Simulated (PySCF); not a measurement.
## Run report: C6H5Cl3Si, excited-state calculation

C6H5Cl3Si, computed with TDDFT CAM-B3LYP/def2-SVPD, vertical, gas phase, core orbitals frozen in the response (PySCF 2.14.0).

The geometry comes from this level: PBE0-D3(BJ)/def2-SVP.

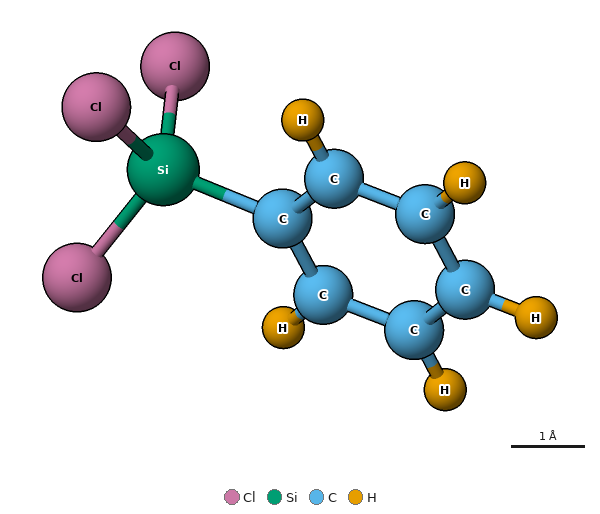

**Figure 1.** The structure as given in the input (ball-and-stick view, seen at a tilt).

Key numbers

| quantity | value |
| --- | --- |
| outcome | converged |
| total energy | −1901.156189 hartree |
| HOMO | −9.08 eV |
| LUMO | −0.33 eV |
| dipole moment | 2.95 D |
| mean polarisability | 130.44 a.u. |
| lowest excitation | 5.30 eV |
| hardware | 1 CPU thread, shared host |
| wall time | 97 s |
| peak memory | 1.3 GiB |

The input
```
{"job": {"kind": "uv", "xc": "CAM-B3LYP", "basis": "def2-SVPD", "dynamic": true, "nstates": 6, "ntriplets": 0}, "charge": 0, "multiplicity": 1}
Cl     2.823414    -2.317489     0.509550
Si     2.374886    -0.398220    -0.066052
Cl     3.100315    -0.144782    -1.970139
Cl     3.365648     0.874974     1.203297
C      0.552176    -0.078871    -0.023827
C     -0.053644     0.467126     1.117104
C     -1.431589     0.667024     1.154326
C     -2.215631     0.328642     0.052002
C     -1.621833    -0.208041    -1.090063
C     -0.244627    -0.409675    -1.130288
H      0.556569     0.745081     1.980338
H     -1.895342     1.094155     2.046520
H     -3.296083     0.489771     0.080740
H     -2.234358    -0.465803    -1.957108
H      0.214940    -0.818193    -2.034173
```

The first line tells a small driver script what to run in PySCF; the rest is the geometry in Å.

Launched with:
```bash
OMP_NUM_THREADS=1 python <driver script> task.json out
```

The program's output
```
coarse grid: 16112 points
cycle   1  E = -1900.8591222905  dE =  1.686e+00  |g| = 4.835e-01  |ddm| = 1.497e+01
cycle   2  E = -1900.8660150512  dE = -6.893e-03  |g| = 4.899e-01  |ddm| = 4.974e+00
cycle   3  E = -1900.9306282677  dE = -6.461e-02  |g| = 6.201e-02  |ddm| = 2.564e+00
cycle   4  E = -1900.9312856755  dE = -6.574e-04  |g| = 4.374e-02  |ddm| = 3.526e-01
cycle   5  E = -1900.9317969305  dE = -5.113e-04  |g| = 5.970e-03  |ddm| = 1.389e-01
cycle   6  E = -1900.9318062413  dE = -9.311e-06  |g| = 1.646e-03  |ddm| = 2.154e-02
final grid: 141272 points
cycle   7  E = -1901.1561850006  dE = -2.763e-05  |g| = 3.879e-03  |ddm| = 1.462e-01
cycle   8  E = -1901.1561854914  dE = -4.909e-07  |g| = 3.660e-03  |ddm| = 2.723e-02
cycle   9  E = -1901.1561889342  dE = -3.443e-06  |g| = 5.383e-04  |ddm| = 1.461e-02
cycle  10  E = -1901.1561890060  dE = -7.177e-08  |g| = 1.745e-04  |ddm| = 2.185e-03
cycle  11  E = -1901.1561890144  dE = -8.379e-09  |g| = 5.072e-05  |ddm| = 7.065e-04
cycle  12  E = -1901.1561890150  dE = -6.530e-10  |g| = 9.284e-06  |ddm| = 1.631e-04
```

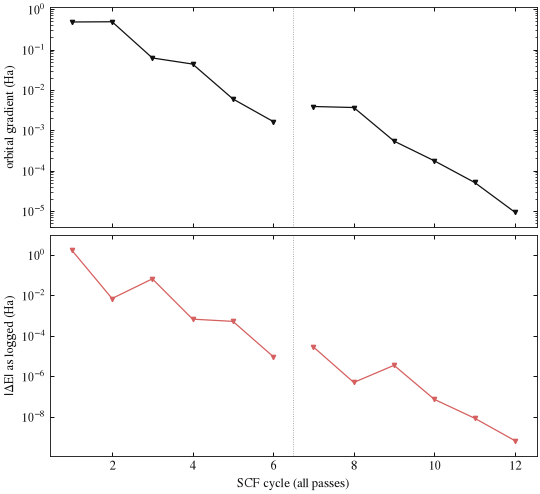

**Figure 2.** Convergence of the self-consistent field: orbital gradient and size of the energy change against the SCF cycle. The dotted line marks the change from a coarse to the final integration grid. The first 6 cycles use a coarse grid, the final grid takes over at cycle 7, and the field converges after 12 cycles in all.

```
converged SCF energy = -1901.1561890150

Static polarisability (au): isotropic 130.438, principal 99.857 132.521 158.937

Singlet excitations
state   eV       nm        f      main configurations
  1   5.3021    233.8   0.00828   H->L 0.64, H-1->L+1 0.33
  2   5.9231    209.3   0.11149   H-1->L 0.73, H->L+1 0.24
  3   6.8419    181.2   0.30778   H-1->L+1 0.62, H->L 0.32
  4   6.8582    180.8   0.84086   H->L+1 0.71, H-1->L 0.22
  5   6.9038    179.6   0.03110   H-3->L 0.84
  6   7.2722    170.5   0.00332   H-1->L+2 0.74
```

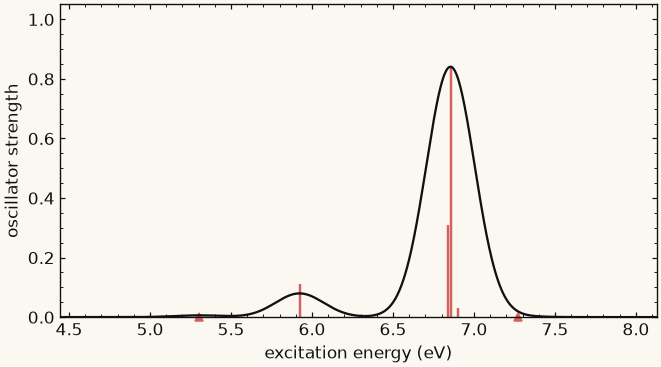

**Figure 3.** Computed excitations as sticks (degenerate states added up, dark ones marked on the axis), with a Gaussian envelope of 0.35 eV full width at half maximum, scaled to the tallest. Of the 6 states the lowest lies at 5.30 eV (f = 0.008); the strongest line is at 6.86 eV, or 181 nm (f = 0.841).

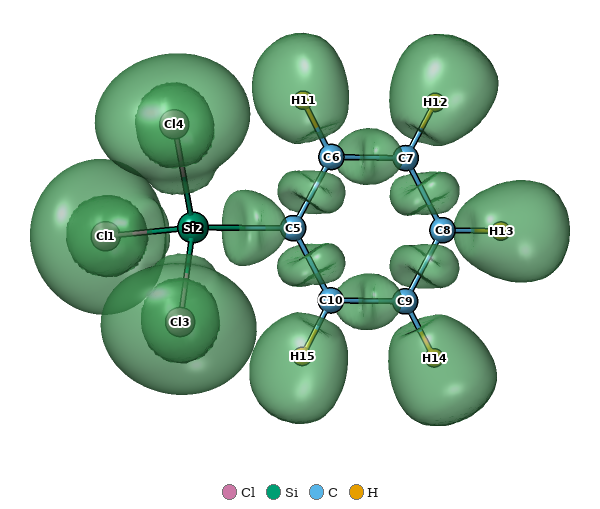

**Figure 4.** Isosurface of the ELF at 0.75 (green), seen at a tilt. Only the valence region is drawn (cores and ρ < 0.01 e/Å³ removed). Values along some short contacts: C–Si (1.85 Å): the ELF peaks at about 0.95 between the atoms, as expected for localised, shared-pair bonding.

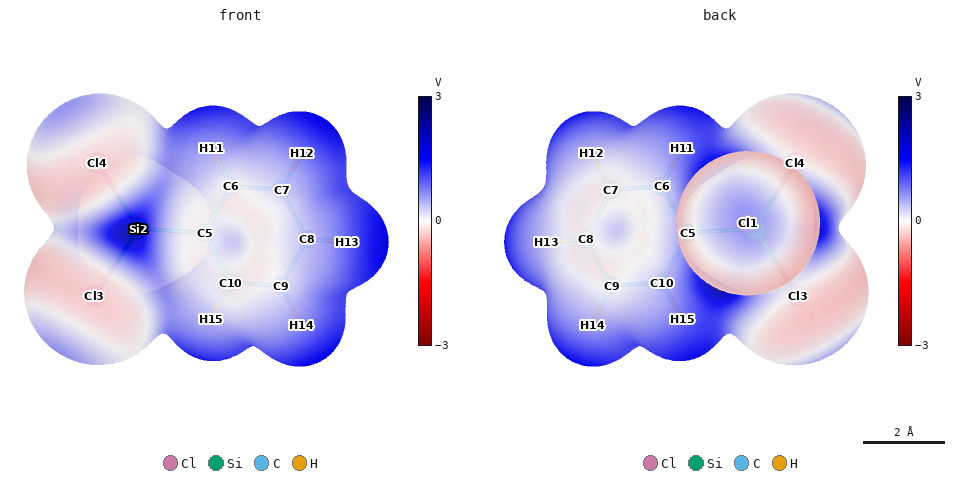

**Figure 5.** The electrostatic potential painted on the density surface at 0.004 e/bohr³, seen at a tilt and from behind; red is negative and blue positive. Its dipole moment is 2.95 D.

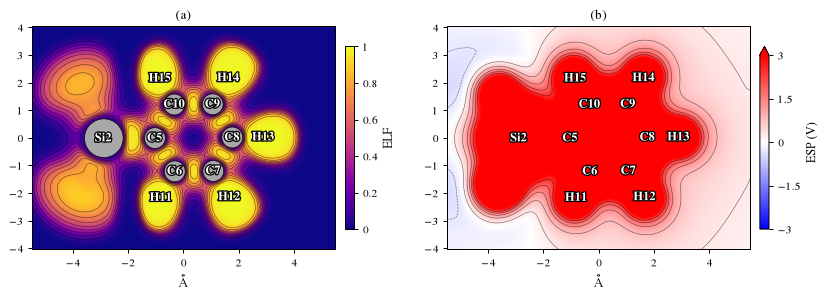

**Figure 6.** (a) ELF; (b) electrostatic potential on the plane of atoms C5, C10 and C9. Grey discs, where drawn, cover atomic cores. Atoms in the plane: Si, C and H. C–C (1.39 Å): the ELF peaks at about 0.95 between the atoms (a shared electron pair). C–Si (1.85 Å): the ELF peaks at about 0.95 between the atoms, which marks a covalent bond. C–H (1.09 Å): the ELF climbs to about 1 towards the hydrogen, as it does in any bond to H (a covalent bond by its length).

Hardware: one thread of AMD EPYC 7R43. The machine was shared with other jobs.
